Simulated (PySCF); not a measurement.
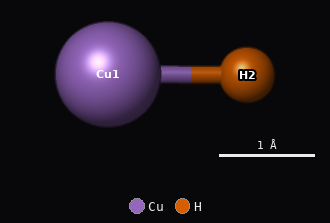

Figure 1. The structure as given in the input (ball-and-stick view, seen on its broad side; atoms are numbered from 1 in the order of the input). Sticks mark near contacts. Bond lengths as drawn: Cu–H 1.48 Å.

# What a change does: excited-state calculation on CuH

System: CuH, SMILES [CuH].
Method of the first run: TDDFT PBE0/aug-cc-pVDZ, vertical, gas phase, core orbitals frozen in the response (PySCF 2.14.0).

The geometry comes from this level: PBE0-D3(BJ)/def2-SVP. Text and figures count atoms from 1; the logs count them from 0 in places.

## The input, the first run
```
{"job": {"kind": "uv", "xc": "PBE0", "basis": "aug-cc-pVDZ"}, "charge": 0, "multiplicity": 1}
Cu     0.740721    -0.006013    -0.005410
H     -0.735201     0.008553    -0.022890
```

The first line tells a small driver script what to run in PySCF; the rest is the geometry in Å.

Hardware: 1 CPU thread, shared host.

## Output (the first run)
```
coarse grid: 9912 points
cycle   1  E = -1640.1379915461  dE =  3.039e-01  |g| = 2.863e+00  |ddm| = 2.695e+00
cycle   2  E = -1638.3101485415  dE =  1.828e+00  |g| = 5.398e+00  |ddm| = 5.675e+00
cycle   3  E = -1640.8366417787  dE = -2.526e+00  |g| = 5.848e-01  |ddm| = 4.569e+00
cycle   4  E = -1640.8752650107  dE = -3.862e-02  |g| = 1.158e-01  |ddm| = 5.491e-01
cycle   5  E = -1640.8766972635  dE = -1.432e-03  |g| = 2.222e-02  |ddm| = 9.763e-02
cycle   6  E = -1640.8768060489  dE = -1.088e-04  |g| = 7.217e-03  |ddm| = 3.192e-02
cycle   7  E = -1640.8768145540  dE = -8.505e-06  |g| = 3.352e-03  |ddm| = 1.254e-02
cycle   8  E = -1640.8768161202  dE = -1.566e-06  |g| = 8.917e-04  |ddm| = 3.937e-03
final grid: 18416 points
cycle   9  E = -1640.8768032406  dE =  4.582e-07  |g| = 2.563e-03  |ddm| = 1.927e-03
cycle  10  E = -1640.8767990763  dE =  4.164e-06  |g| = 7.542e-03  |ddm| = 5.702e-03
cycle  11  E = -1640.8768038092  dE = -4.733e-06  |g| = 8.601e-05  |ddm| = 4.162e-03
cycle  12  E = -1640.8768038105  dE = -1.306e-09  |g| = 3.041e-05  |ddm| = 1.254e-04
cycle  13  E = -1640.8768038108  dE = -3.022e-10  |g| = 4.503e-06  |ddm| = 7.464e-05
converged SCF energy = -1640.8768038108

Static polarisability (au): isotropic 33.004, principal 31.508 31.508 35.996

Singlet excitations
state   eV       nm        f      main configurations
  1   3.0834    402.1   0.04002   H->L 0.93
  2   3.5090    353.3   0.00000   H-2->L 0.98
  3   3.5090    353.3   0.00000   H-1->L 0.98
  4   3.6634    338.4   0.00171   H-4->L 0.96
  5   3.6634    338.4   0.00171   H-3->L 0.96
  6   5.3113    233.4   0.17871   H->L+1 0.53, H->L+2 0.36
  7   5.3113    233.4   0.17871   H->L+2 0.53, H->L+1 0.36
  8   5.8645    211.4   0.00000   H-1->L+2 0.45, H-2->L+1 0.45
  9   5.8645    211.4   0.00000   H-2->L+2 0.45, H-1->L+1 0.45
 10   6.0277    205.7   0.00880   H-5->L 0.27, H-4->L+2 0.23, H-3->L+1 0.23

Triplet excitations (Tamm-Dancoff, eV): 2.2642 3.2285 3.2285 3.2818
```

For the second run the input was changed thus:
```diff
-"basis": "aug-cc-pVDZ"
+"basis": "def2-TZVPD"
```

Predict how the results change.

The total energy of the second run is 23.9 kcal/mol higher, which measures the change of settings and not a stability. The dipole moment goes from 2.79 to 2.83 D. The lowest excitation goes from 3.08 to 3.13 eV. The strongest computed line goes from 5.31 to 5.44 eV (the strongest in each run, whichever transition that is). The number of SCF iterations is the same. The basis functions go from 68 to 57.

## Output (the second run)
```
coarse grid: 9912 points
cycle   1  E = -1639.9388217891  dE =  4.523e-01  |g| = 3.244e+00  |ddm| = 1.331e+00
cycle   2  E = -1637.9260022367  dE =  2.013e+00  |g| = 6.007e+00  |ddm| = 3.682e+00
cycle   3  E = -1640.7770886473  dE = -2.851e+00  |g| = 7.604e-01  |ddm| = 2.545e+00
cycle   4  E = -1640.8371675024  dE = -6.008e-02  |g| = 1.243e-01  |ddm| = 6.054e-01
cycle   5  E = -1640.8386735303  dE = -1.506e-03  |g| = 2.005e-02  |ddm| = 6.179e-02
cycle   6  E = -1640.8387698365  dE = -9.631e-05  |g| = 5.723e-03  |ddm| = 1.828e-02
cycle   7  E = -1640.8387775520  dE = -7.715e-06  |g| = 3.279e-03  |ddm| = 1.101e-02
cycle   8  E = -1640.8387790538  dE = -1.502e-06  |g| = 9.670e-04  |ddm| = 2.852e-03
final grid: 18416 points
cycle   9  E = -1640.8387887827  dE =  5.242e-07  |g| = 2.808e-03  |ddm| = 1.265e-03
cycle  10  E = -1640.8387841733  dE =  4.609e-06  |g| = 8.190e-03  |ddm| = 3.077e-03
cycle  11  E = -1640.8387894210  dE = -5.248e-06  |g| = 8.180e-05  |ddm| = 2.225e-03
cycle  12  E = -1640.8387894221  dE = -1.104e-09  |g| = 2.414e-05  |ddm| = 9.409e-05
cycle  13  E = -1640.8387894224  dE = -2.206e-10  |g| = 4.849e-06  |ddm| = 5.199e-05
converged SCF energy = -1640.8387894224

Static polarisability (au): isotropic 32.044, principal 30.191 30.191 35.749

Singlet excitations
state   eV       nm        f      main configurations
  1   3.1333    395.7   0.04307   H->L 0.92
  2   3.5956    344.8   0.00000   H-1->L 0.98
  3   3.5956    344.8   0.00000   H-2->L 0.98
  4   3.7576    330.0   0.00181   H-3->L 0.97
  5   3.7576    330.0   0.00181   H-4->L 0.97
  6   5.4384    228.0   0.18721   H->L+1 0.88
  7   5.4384    228.0   0.18721   H->L+2 0.88
  8   5.9966    206.8   0.00000   H-1->L+1 0.44, H-2->L+2 0.44
  9   5.9966    206.8   0.00000   H-1->L+2 0.44, H-2->L+1 0.44
 10   6.1606    201.3   0.01611   H-5->L 0.33, H-4->L+2 0.31, H-3->L+1 0.31

Triplet excitations (Tamm-Dancoff, eV): 2.2918 3.3265 3.3265 3.3849
```

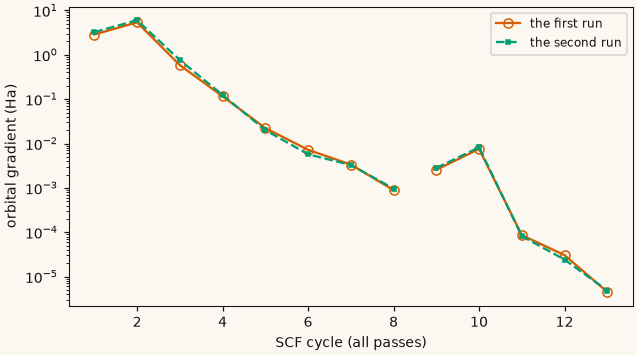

Figure 2. Convergence of the two runs: orbital gradient against the SCF cycle. A break in a curve parts two SCF passes (coarse and final grid). The first run takes 13 cycles in all, and the second run takes 13.

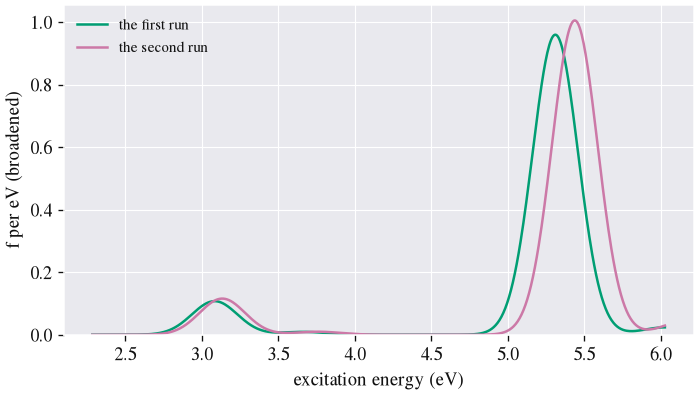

Figure 3. Absorption of the two runs from their computed states, each broadened by a Gaussian of 0.35 eV full width; the range ends where the shorter list of states ends.

## The two runs side by side

| quantity | the first run | the second run |
| --- | --- | --- |
| outcome | converged | converged |
| total energy (hartree) | −1640.876804 | −1640.838789 |
| HOMO (eV) | −6.62 | −6.66 |
| LUMO (eV) | −1.96 | −1.98 |
| dipole moment (D) | 2.79 | 2.83 |
| lowest excitation (eV) | 3.08 | 3.13 |
| SCF iterations | 13 | 13 |
| strongest computed line (eV) | 5.31 | 5.44 |
| basis functions | 68 | 57 |
| wall time (shared host) | 1.1 s | 0.9 s |
